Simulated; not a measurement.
# EuHfS3: from a guess to a relaxed structure

Where does this trial cell of EuHfS3 go when cell and atoms are let free?

Method: DFT PBE, scalar-relativistic, plane waves, PAW.

## 1. The starting structure

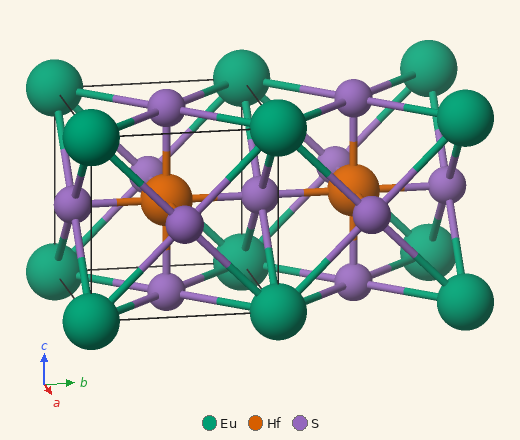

Start, viewed slightly off an axis; europium teal, hafnium orange, sulfur purple. 1×2×1 cells are drawn. Atoms on the faces are drawn again on the opposite ones.

Structure file:

```cif
data_structure
_symmetry_space_group_name_H-M 'Pm-3m'
_symmetry_Int_Tables_number 221
_cell_length_a 4.8999
_cell_length_b 4.8999
_cell_length_c 4.8999
_cell_angle_alpha 90.000
_cell_angle_beta 90.000
_cell_angle_gamma 90.000
_cell_volume 117.64
loop_
_atom_site_label
_atom_site_type_symbol
_atom_site_symmetry_multiplicity
_atom_site_Wyckoff_symbol
_atom_site_fract_x
_atom_site_fract_y
_atom_site_fract_z
_atom_site_occupancy
Eu1 Eu 1 a 0.00000 0.00000 0.00000 1
Hf1 Hf 1 b 0.50000 0.50000 0.50000 1
S1 S 3 c 0.50000 0.50000 0.00000 1
```

A structure generator made this guess: species swapped into a database cell of Er3InN (Pm-3m, No. 221), with S on the Er sites, Eu on the In sites and Hf on the N sites. Its size is a rough estimate.

## 2. Probe: one point on a coarse mesh

input.yaml reads:

```yaml
crystal:
  lattice:
    - [4.89985591, 0.0, 0.0]
    - [0.0, 4.89985591, 0.0]
    - [0.0, 0.0, 4.89985591]
  atoms:
    - { symbol: Eu, position: [0.0, 0.0, 0.0], spin: 7.0 }
    - { symbol: Hf, position: [0.5, 0.5, 0.5] }
    - { symbol: S, position: [0.5, 0.5, 0.0] }
    - { symbol: S, position: [0.0, 0.5, 0.5] }
    - { symbol: S, position: [0.5, 0.0, 0.5] }
basis:
  ecutwfc: 420
kpoints:
  mp_grid: { grid: [4, 4, 4] }
hamiltonian:
  xc: pbe
scf:
  occupations: { method: gaussian, width: 0.1 }
  lower_state_search: "off"
output:
  forces: true
  stress: true
  eigenvalues: true
  populations: true
magnetization:
  spin_polarized: true
```

Run with:

```sh
dft run input.yaml --threads 1 --pin off --max-ram 2048MiB --backend cpu --events-out ev --progress --plain --runs-dir out
```

What it wrote (excerpt; [...] marks lines left out):

```text
Warning: RAYON_NUM_THREADS=1 ignored (pool sized by the plan → 1); use --threads N
Eu: projections on atomic orbitals take those of the free atom [Kr 4d10] 4f7 5s2 5p6 5d0 6s2, of charge +0.00 (hamiltonian.pseudopotentials.projection_atoms); the dataset's partial waves leave at most 1.0e-3 of an orbital's norm unspanned inside its sphere
[...]
Pseudopotentials: kind: paw
Pseudopotential: Eu, paw, valence charge 17, recommended cutoff 420 eV (normal), Eu.paw
Pseudopotential: Hf, paw, valence charge 26, recommended cutoff 420 eV (normal), Hf.paw
Pseudopotential: S, paw, valence charge 6, recommended cutoff 420 eV (normal), S.paw
Functional definition: PBE
[...]
Crystal: 5 atoms, lattice volume = 117.639 Å³
Basis set: ecut = 420 eV, 2325 PW (Γ), exchange–correlation on 72×72×72 points (8 copies of the dense FFT grid, shifted against one another)
Bands: 41, of which v1, the nominal top of the filled ones, is band 31 counted from 1 (30 counted from 0)
Symmetry: 48 space group operations
Space group: Pm-3m (ITA 221), of the structure as read, at distance tolerance 4.9e-5 Å
Magnetic group: BNS 221.92 (UNI 1594), of the structure as read, at distance tolerance 4.9e-5 Å
k-points: 10 of 64
[...]
Starting moments: Σ|m| = 7 μB on 1 of 5 sites
[...]
SCF converged after 17 iterations
Magnetization: 6.9387 μB (33.9693 up, 27.0307 down)
Absolute magnetization: 7.0476 μB (∫|ρ↑−ρ↓|, with the PAW one-centre terms)
Spin contamination: 0.0201 ħ² per cell (⟨S²⟩ above its minimum at these occupations)
Per-site moments (μB) at R_I (Å): [(6.866909712071767, 1.4291975530791676), (0.01646838502056837, 1.0105952814375), (-0.015525534391088138, 1.0105952814375), (-0.015525534391087349, 1.0105952814375), (-0.015525534391087262, 1.0105952814375)]
Free energy (F): -27202.076895 eV
[...]
E sigma→0 (E₀):  -27202.070558 eV
Entropy (-TS):   -0.012675 eV (-2.535 meV/atom)
Fermi energy:    10.373627 eV
[...]
--- Forces (eV/Å), atoms counted from 1 ---
  atom   1  Eu    -0.00000000     0.00000000     0.00000000
  atom   2  Hf     0.00000000     0.00000000     0.00000000
  atom   3  S     -0.00000000    -0.00000000    -0.00000000
  atom   4  S      0.00000000     0.00000000     0.00000000
  atom   5  S     -0.00000000     0.00000000     0.00000000
[...]
--- Stress (GPa, compression-positive) ---
        2.691643      -0.000000       0.000000
       -0.000000       2.691643       0.000000
        0.000000       0.000000       2.691643
  P = ⅓ Tr σ = 2.6916 GPa (26.916 kbar)
--- Band table (eV; the first three rows and the last of 20) ---
[...]
--- Löwdin populations: 5 sites ---
  site symbol       q [e]    m [muB]
     0     Eu     16.3422     6.9539
     1     Hf     25.4220     0.0454
     2      S      6.3635    -0.0232
     3      S      6.3635    -0.0232
     4      S      6.3635    -0.0232
  spilling = 0.002381 (of n_electrons = 61.000000)
```

Run time: 11 s. Hardware: 1 thread of Intel Xeon Platinum 8259CL at 2.50GHz (Skylake/Cascade Lake), shared host; peak memory 0.5 GiB.

By site:

```csv
atom,moment in the atom's sphere (μB),Löwdin electrons
Eu1,6.87,16.34
Hf2,0.02,25.42
S3,-0.02,6.36
S4,-0.02,6.36
S5,-0.02,6.36
```

From the probe: pressure 2.7 GPa, largest force 0.00 eV/Å, gap on this mesh none (metal). The coarse relaxation is skipped.

## 3. Full relaxation

input.yaml: that of step 2 with these lines changed.

```diff
@@ -6,3 +6,3 @@
   atoms:
-    - { symbol: Eu, position: [0.0, 0.0, 0.0], spin: 7.0 }
+    - { symbol: Eu, position: [0.0, 0.0, 0.0], spin: 7.55 }
     - { symbol: Hf, position: [0.5, 0.5, 0.5] }
@@ -14,3 +14,3 @@
 kpoints:
-  mp_grid: { grid: [4, 4, 4] }
+  mp_grid: { grid: [8, 8, 8] }
 hamiltonian:
@@ -19,3 +19,2 @@
   occupations: { method: gaussian, width: 0.1 }
-  lower_state_search: "off"
 output:
@@ -27 +26,6 @@
   spin_polarized: true
+relax:
+  adjacent_minimum: "off"
+  f_tol: 0.01
+  max_steps: 80
+  cell: { stress_tol: 0.05 }
```

Run with:

```sh
dft run input.yaml --threads 1 --pin off --max-ram 2048MiB --backend cpu --events-out ev --progress --plain --runs-dir out
```

What it wrote:

```text
Warning: where an SCF of this run starts from atoms to list the orders of its open shells, Eu (site 0, from 0) starts with 6.32 μB on its 4f shell and 0.68 μB on its 5d shell, in the place of the 7.55 μB that the deck gives it: its open shells can hold no more by Hund's first rule. To start from spheres of the given moment, type scf.initial_density.shell_occupations: []
Warning: RAYON_NUM_THREADS=1 ignored (pool sized by the plan → 1); use --threads N
Eu: projections on atomic orbitals take those of the free atom [Kr 4d10] 4f7 5s2 5p6 5d0 6s2, of charge +0.00 (hamiltonian.pseudopotentials.projection_atoms); the dataset's partial waves leave at most 1.0e-3 of an orbital's norm unspanned inside its sphere
Engine: dft, x86_64-unknown-linux-gnu
[... 5 set-up lines as earlier in the session ...]
  parameter kappa = 0.804
  parameter beta = 0.06672455060314922
  exchange = pbe_x(kappa = kappa, mu = beta*pi^2/3)
  correlation = pbe_c(beta = beta)
Crystal: 5 atoms, lattice volume = 117.639 Å³
Basis set: ecut = 420 eV, 2325 PW (Γ), exchange–correlation on 72×72×72 points (8 copies of the dense FFT grid, shifted against one another)
Bands: 42, of which v1, the nominal top of the filled ones, is band 31 counted from 1 (30 counted from 0)
[... 2 set-up lines as earlier in the session ...]
Magnetic group: BNS 221.92 (UNI 1594), of the structure as read, at distance tolerance 4.9e-5 Å
k-points: 35 of 512
Non-local potential: Eu, projectors of the file, l = 0: 3, l = 1: 2, l = 2: 2, l = 3: 3
Non-local potential: Hf, projectors of the file, l = 0: 3, l = 1: 2, l = 2: 2, l = 3: 3
Non-local potential: S, projectors of the file, l = 0: 2, l = 1: 2, l = 2: 2
PAW form: soft (Blöchl's): semilocal exchange-correlation on the pseudo side does not see the compensation charge
PAW one-centre angular grid: Eu, 590 points (default); XC on 64 Gauss nodes
PAW one-centre angular grid: Hf, 590 points (default); XC on 64 Gauss nodes
PAW one-centre angular grid: S, 110 points (default); XC on 64 Gauss nodes
Initial density: superposition of atomic densities (chi_scale 0.1, normalization cell, long waves kept (reshape's long-wave potential 0.01 eV rms))
Starting moments: Σ|m| = 7.55 μB on 1 of 5 sites
Initial wavefunctions: pseudopotential atomic-orbital guess
Functional: x = pbe(κ = 0.804, μ = 0.2195149727645171), c = pbe(β = 0.06672455060314922)
SCF iter   1: F=—  HF=-27205.299741 eV  |F-HF|=—  |Δ(HF+E_count)|=         —  Δρ=3.53e-2 (↑3.53e-2 ↓2.98e-2)  dr2=1.58e1  dr2_m=8.20e-2  M=6.184 μB ∫|m|=6.329 μB  β_m=0.30  ethr=3.10e-3  ⟨swp⟩=6.4  Hψ=11169  notcnv=0
Mixer restart at iter 1: flushing history
preconditioner: auto → Kerker (q_TF=auto, 2.445 Å⁻¹)  [metal: Δε(μ)=0.010 eV  Ē_g=12.602 eV  σ=0.100 eV  W_gap=0.06  n_scr=26 (ndim 8)  ℏωp=24.4 eV  f_vac=0.000  D(μ)=16.66/eV (n_scr^D=250)]
spin=Collinear: Kerker preconditioning applied to the charge; magnetization (m = ρ↑ − ρ↓) channel mixes plain (no charge-response kernel on spin).
SCF iter   2: F=—  HF=-27203.678600 eV  |F-HF|=—  |Δ(HF+E_count)|=    1.62e0  Δρ=2.33e-2 (↑2.33e-2 ↓2.29e-2)  dr2=9.05e0  dr2_m=7.33e-2  M=6.275 μB ∫|m|=6.414 μB  β_m=0.58  ethr=3.10e-3  ⟨swp⟩=3.3  Hψ=4995  notcnv=0  defer=227
SCF iter   3: F=—  HF=-27201.447245 eV  |F-HF|=—  |Δ(HF+E_count)|=    2.23e0  Δρ=9.52e-3 (↑8.93e-3 ↓9.52e-3)  dr2=1.52e0  dr2_m=1.25e-2  M=6.472 μB ∫|m|=6.611 μB  β_m=0.59  ethr=3.10e-3  ⟨swp⟩=4.1  Hψ=5925  notcnv=0  defer=225
SCF iter   4: F=—  HF=-27201.280171 eV  |F-HF|=—  |Δ(HF+E_count)|=   1.67e-1  Δρ=1.63e-2 (↑1.63e-2 ↓5.18e-3)  dr2=3.42e-1  dr2_m=6.23e-2  M=6.757 μB ∫|m|=6.848 μB  β_m=0.79  ethr=2.50e-3  ⟨swp⟩=4.9  Hψ=6773  notcnv=0  defer=214
SCF iter   5: F=—  HF=-27201.899342 eV  |F-HF|=—  |Δ(HF+E_count)|=   6.19e-1  Δρ=1.20e-2 (↑1.20e-2 ↓2.62e-3)  dr2=1.90e-1  dr2_m=3.37e-2  M=6.899 μB ∫|m|=6.999 μB  β_m=0.80  ethr=5.60e-4  ⟨swp⟩=3.7  Hψ=6590  notcnv=0  defer=217
SCF iter   6: F=—  HF=-27202.113097 eV  |F-HF|=—  |Δ(HF+E_count)|=   2.14e-1  Δρ=2.28e-3 (↑2.28e-3 ↓1.93e-3)  dr2=3.07e-2  dr2_m=2.72e-4  M=6.943 μB ∫|m|=7.049 μB  β_m=0.69  ethr=3.12e-4  ⟨swp⟩=4.3  Hψ=7108  notcnv=0  defer=242
SCF iter   7: F=—  HF=-27202.092208 eV  |F-HF|=—  |Δ(HF+E_count)|=   2.09e-2  Δρ=1.70e-3 (↑1.70e-3 ↓9.65e-4)  dr2=1.01e-2  dr2_m=5.02e-4  M=6.944 μB ∫|m|=7.049 μB  β_m=0.80  ethr=5.03e-5  ⟨swp⟩=2.5  Hψ=5978  notcnv=0  defer=256
SCF iter   8: F=—  HF=-27202.094831 eV  |F-HF|=—  |Δ(HF+E_count)|=   2.62e-3  Δρ=4.71e-4 (↑4.71e-4 ↓2.98e-4)  dr2=1.04e-3  dr2_m=3.35e-5  M=6.941 μB ∫|m|=7.039 μB  β_m=0.90  ethr=1.66e-5  ⟨swp⟩=2.7  Hψ=5518  notcnv=0  defer=254
SCF iter   9: F=—  HF=-27202.095183 eV  |F-HF|=—  |Δ(HF+E_count)|=   3.52e-4  Δρ=3.21e-4 (↑3.21e-4 ↓1.11e-4)  dr2=1.69e-4  dr2_m=2.44e-5  M=6.943 μB ∫|m|=7.038 μB  β_m=0.95  ethr=1.71e-6  ⟨swp⟩=2.2  Hψ=5397  notcnv=0  defer=252
SCF iter  10: F=—  HF=-27202.095373 eV  |F-HF|=—  |Δ(HF+E_count)|=   1.90e-4  Δρ=6.06e-5 (↑6.06e-5 ↓3.73e-5)  dr2=2.19e-5  dr2_m=6.22e-7  M=6.941 μB ∫|m|=7.037 μB  β_m=0.98  ethr=2.77e-7  ⟨swp⟩=2.1  Hψ=5382  notcnv=0  defer=249
SCF iter  11: F=—  HF=-27202.098465 eV  |F-HF|=—  |Δ(HF+E_count)|=   3.09e-3  Δρ=4.50e-5 (↑4.50e-5 ↓1.43e-5)  dr2=4.81e-6  dr2_m=4.71e-7  M=6.941 μB ∫|m|=7.038 μB  β_m=0.99  ethr=3.60e-8  ⟨swp⟩=2.0  Hψ=4685  notcnv=0  defer=249
SCF iter  12: F=—  HF=-27202.098467 eV  |F-HF|=—  |Δ(HF+E_count)|=   1.61e-6  Δρ=3.79e-6 (↑3.79e-6 ↓3.03e-6)  dr2=5.71e-8  dr2_m=1.01e-9  M=6.941 μB ∫|m|=7.038 μB  β_m=0.99  ethr=7.88e-9  ⟨swp⟩=2.0  Hψ=5007  notcnv=0  defer=249
SCF iter  13: F=—  HF=-27202.098467 eV  |F-HF|=—  |Δ(HF+E_count)|=   8.32e-8  Δρ=1.03e-5 (↑1.03e-5 ↓1.44e-6)  dr2=1.45e-7  dr2_m=2.75e-8  M=6.941 μB ∫|m|=7.038 μB  β_m=1.00  ethr=9.36e-11  ⟨swp⟩=2.0  Hψ=5074  notcnv=0  defer=249
iter 14 did not close the SCF: its close was put off until two iterations running show no level that it waits for move by more than its bar (scf_convergence_deferred on its scf_iter line)
SCF iter  14: F=-27202.098467 eV  HF=-27202.098467 eV  |F-HF|=8.58e-8  |Δ(HF+E_count)|=   1.31e-9  Δρ=6.88e-6 (↑6.88e-6 ↓7.45e-7)  dr2=7.15e-8  dr2_m=1.24e-8  M=6.941 μB ∫|m|=7.038 μB  β_m=0.77  ethr=9.36e-11  ⟨swp⟩=11.0  Hψ=15762  notcnv=0
iter 15 did not close the SCF: its close was put off until two iterations running show no level that it waits for move by more than its bar (scf_convergence_deferred on its scf_iter line)
SCF iter  15: F=-27202.098467 eV  HF=-27202.098467 eV  |F-HF|=7.51e-9  |Δ(HF+E_count)|=   9.41e-9  Δρ=1.91e-6 (↑1.91e-6 ↓2.40e-7)  dr2=5.59e-9  dr2_m=9.58e-10  M=6.941 μB ∫|m|=7.038 μB  β_m=0.88  ethr=9.36e-11  ⟨swp⟩=2.3  Hψ=8366  notcnv=0
SCF iter  16: F=-27202.098467 eV  HF=-27202.098467 eV  |F-HF|=1.71e-10  |Δ(HF+E_count)|=   1.03e-9  Δρ=3.04e-7 (↑3.04e-7 ↓5.94e-8)  dr2=1.46e-10  dr2_m=2.32e-11  M=6.941 μB ∫|m|=7.038 μB  ethr=9.17e-12  ⟨swp⟩=2.2  Hψ=7987  notcnv=0
SCF 1 converged in 16 iterations: F = -27202.098467 eV  dr2 = 1.46e-10
relax step   1: F+E_penalty+E_count = -27202.09846681 eV  Δ(F+E_penalty+E_count) = +0.000e0 eV  max|allowed force component| = 7.152e-30 eV/Å  Δτ_max = 0.0000 Å  P = +2.710 GPa  Ω = 117.639 Å³  (16 SCF iters, dr2 threshold 1.00e-7 eV, accepted)
[... 26 lines left out ...]
relax step   2: F+E_penalty+E_count = -27202.12831573 eV  Δ(F+E_penalty+E_count) = -2.985e-2 eV  max|allowed force component| = 8.478e-29 eV/Å  Δτ_max = 0.0000 Å  P = -0.558 GPa  Ω = 122.565 Å³  energy of the carried Pulay correction = -1.512e-3 eV  (13 SCF iters, dr2 threshold 5.00e-7 eV, accepted)
[... 14 lines left out ...]
relax step   3: F+E_penalty+E_count = -27202.13017894 eV  Δ(F+E_penalty+E_count) = -1.863e-3 eV  max|allowed force component| = 1.007e-29 eV/Å  Δτ_max = 0.0000 Å  P = -0.029 GPa  Ω = 121.695 Å³  energy of the carried Pulay correction = -1.250e-3 eV  (9 SCF iters, dr2 threshold 5.00e-7 eV, accepted)
[... 15 lines left out ...]
relax step   4: F+E_penalty+E_count = -27202.13141904 eV  Δ(F+E_penalty+E_count) = -1.240e-3 eV  max|allowed force component| = 1.376e-29 eV/Å  Δτ_max = 0.0000 Å  P = -0.029 GPa  Ω = 121.695 Å³  stress off target by 2.89e-2 GPa  SCF on the basis re-selected at this cell (its energy is not comparable with the rows above)  (10 SCF iters)
basis re-selected at this cell: Δ(F+E_penalty+E_count) = -1.240e-3 eV, ΔP = -0.000 GPa vs the last step (what re-selecting the basis moved, of the pressure what is left beyond the Pulay correction that the steps carried, after the strain that the cell walked since its last selection, with what the two solves' SCF thresholds leave and, on support functions, any second-order correction that the steps lacked; it is no measure of the basis error at this ecutwfc). This SCF's stress stands 2.89e-2 GPa from its target on what of the cell is left free (relax.cell.stress_tol is 5.00e-2 GPa) and its largest allowed force component is 1.38e-29 eV/Å (relax.f_tol is 1.00e-2 eV/Å): within both
SCF converged after 10 iterations
Magnetization: 6.9542 μB (33.9771 up, 27.0229 down)
Absolute magnetization: 7.0501 μB (∫|ρ↑−ρ↓|, with the PAW one-centre terms)
Spin contamination: 0.0145 ħ² per cell (⟨S²⟩ above its minimum at these occupations)
Per-site moments (μB) at R_I (Å): [(6.898661407414551, 1.4454386477913748), (0.008364450642886651, 1.0220794696423947), (-0.013515845879063813, 1.0220794696423947), (-0.013515845879063954, 1.0220794696423947), (-0.01351584587906333, 1.0220794696423947)]
Free energy (F): -27202.131419 eV
Harris-Foulkes:  -27202.131419 eV  (|F-HF|=2.18e-11)
Internal energy: -27202.123462 eV  (E = F + TS)
E sigma→0 (E₀):  -27202.127440 eV
Entropy (-TS):   -0.007957 eV (-1.591 meV/atom)
Fermi energy:    10.049563 eV
--- Per-component energies (eV) ---
  E_band       = -216.553459
  E_kinetic    = 1089.670578
  E_local      = -9804.279963  (includes V_loc(G=0)·N_el)
  E_nonlocal   = -676.581423
  E_hartree    = 4361.636759
  E_xc         = -767.867363
  E_vxc        = -730.366519  (∫ρ·V_xc dr)
  E_paw        = -15120.319714  (= ΣΔE_a)
  E_vpaw       = 1181.730460  (= ΣTr[D̂ρ^β])
  E_aug_tail   = 0.000003  (compensation charges beyond the density's cutoff)
  E_ewald      = -6284.382339
  E_smearing   = -0.007957  (= −TS)
  E_closure    = -0.000000  (closes the sum)
  Σ components = -27202.131419   (vs F -27202.131419, Δ=0.00e0)
--- Forces (eV/Å), atoms counted from 1 ---
  atom   1  Eu    -0.00000000    -0.00000000     0.00000000
  atom   2  Hf    -0.00000000    -0.00000000    -0.00000000
  atom   3  S      0.00000000    -0.00000000     0.00000000
  atom   4  S     -0.00000000    -0.00000000    -0.00000000
  atom   5  S      0.00000000     0.00000000     0.00000000
  max |Σ_I F_I| component: 1.92e-29 eV/Å
--- Stress (GPa, compression-positive) ---
       -0.028895       0.000000      -0.000000
        0.000000      -0.028895      -0.000000
       -0.000000      -0.000000      -0.028895
  P = ⅓ Tr σ = -0.0289 GPa (-0.289 kbar)
--- Band table (eV; the first three rows and the last of 70) ---
  k-point 0 ↑: bands = ["-52.8443", "-31.6196", "-21.5468", "-21.5468", "-21.5468", "-10.3688", "-10.3688", "-10.3688", "-3.7656", "-2.7833", "-2.7833", "-2.7833", "-2.7792", "-2.7741", "-2.7741", "-2.7741", "-2.4693", "-2.4693", "5.8543", "5.8543", "5.8543", "7.9285", "7.9285", "7.9285", "8.7575", "8.7575", "8.7575", "9.8276", "9.8635", "9.8635", "9.8635", "9.8775", "9.8775", "9.8775", "9.9400", "9.9400", "9.9400", "11.2538", "11.4252", "11.4252", "12.9661", "12.9661"]
[... 3 lines left out ...]
--- Relaxed structure (3 steps of the walk, 3 accepted, 1 SCFs on fresh bases) ---
  F+E_penalty+E_count = -27202.13141904 eV   max|allowed force component| = 1.376e-29 eV/Å   (the final SCF, on the basis selected at the relaxed cell)
  cell:  # Å, volume = 121.6948 Å³
    - [4.95553682250858, 8.345696425678021e-34, 1.0271626370065257e-33]
    - [3.209883240645393e-34, 4.95553682250858, 2.5679065925163143e-34]
    - [1.0271626370065257e-33, 2.5679065925163143e-34, 4.95553682250858]
  atoms:
    - { symbol: Eu, position: [-3.275487378763675e-37, -2.5129129754771212e-36, -7.779282530244754e-37] }
    - { symbol: Hf, position: [0.5, 0.5, 0.5] }
    - { symbol: S, position: [0.5, 0.5, 2.4566155357350953e-37] }
    - { symbol: S, position: [-1.9652924286523723e-36, 0.5, 0.5] }
    - { symbol: S, position: [0.5, 1.2487795640528753e-36, 0.5] }
--- Löwdin populations: 5 sites ---
  site symbol       q [e]    m [muB]
     0     Eu     16.3202     6.9835
     1     Hf     25.3738     0.0222
     2      S      6.3873    -0.0195
     3      S      6.3873    -0.0195
     4      S      6.3873    -0.0195
  spilling = 0.002359 (of n_electrons = 61.000000)
```

Run time: 2.1 min. Hardware: 1 thread of Intel Xeon Platinum 8259CL at 2.50GHz (Skylake/Cascade Lake), shared host; peak memory 0.68 GiB.

Relaxation path:

```
step  E - E(step 1) (eV/cell)  largest force component (eV/Å)  pressure (GPa)  volume (Å³)
   1                   0.0000                          0.0000            2.71       117.64
   2                  -0.0298                          0.0000           -0.56       122.56
   3                  -0.0317                          0.0000           -0.03       121.69
   4                  -0.0330                          0.0000           -0.03       121.69
```

Step 1 is the start. Step 4 repeats the geometry before it on a plane-wave basis chosen anew for that cell, so its energy need not be comparable with the rows above.

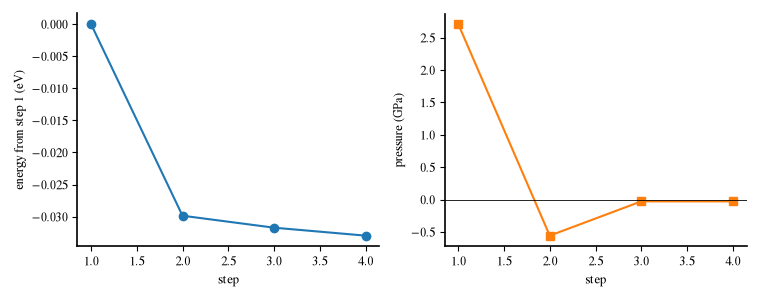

Energy and pressure along the relaxation.

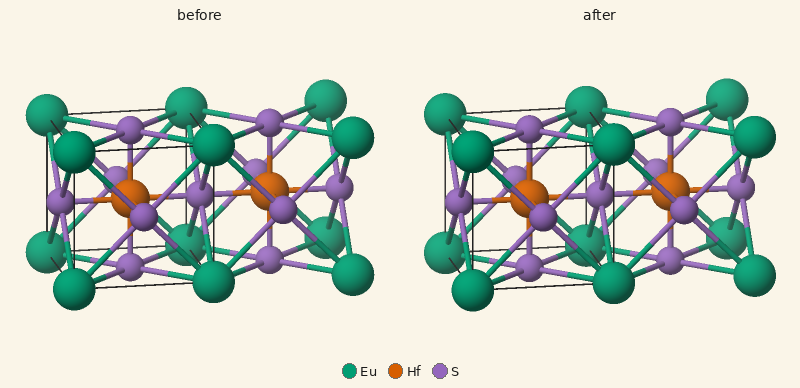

Before and after, at one scale. The change is too small to see at this scale.

|  | before | after | change |
| --- | --- | --- | --- |
| a (Å) | 4.900 | 4.956 | +1.1 % |
| b (Å) | 4.900 | 4.956 | +1.1 % |
| c (Å) | 4.900 | 4.956 | +1.1 % |
| volume (Å³/atom) | 23.53 | 24.34 | +3.4 % |
| shortest distance (Å) | 2.450 | 2.478 | +1.1 % |
| space group (0.01 Å) | Pm-3m | Pm-3m | same |

Forces and stress were held to the start's 48 operations: a distortion of lower symmetry was not tested.

Per atom:

```csv
atom,moment in the atom's sphere (μB),Löwdin electrons
Eu1,6.90,16.32
Hf2,0.01,25.37
S3,-0.01,6.39
S4,-0.01,6.39
S5,-0.01,6.39
```

## 4. Summary of results

| quantity | value |
| --- | --- |
| symmetry at the end (tolerance 0.05 Å) | space group Pm-3m (No. 221) |
| conventional cell | a = 4.956 Å, b = 4.956 Å, c = 4.956 Å, α = 90.00°, β = 90.00°, γ = 90.00° |
| volume | 24.34 Å³/atom |
| energy over the elements | -1.62 eV/atom |
| gap on the mesh | none (metal) |
| total moment | 6.95 μB/cell |

**Reading.** The space group Pm-3m (No. 221) is kept, and the volume per atom grows by 3.4 % from the first guess. A negative formation energy is needed for stability but isn't enough; other structures and compounds were not set against it here. No finished test with a distortion of lower symmetry is shown, so the end may be a saddle point. Spin-orbit coupling is left out for Eu, Hf. The open f shell has no Hubbard U here, which places its levels poorly. Other magnetic orders were not searched.
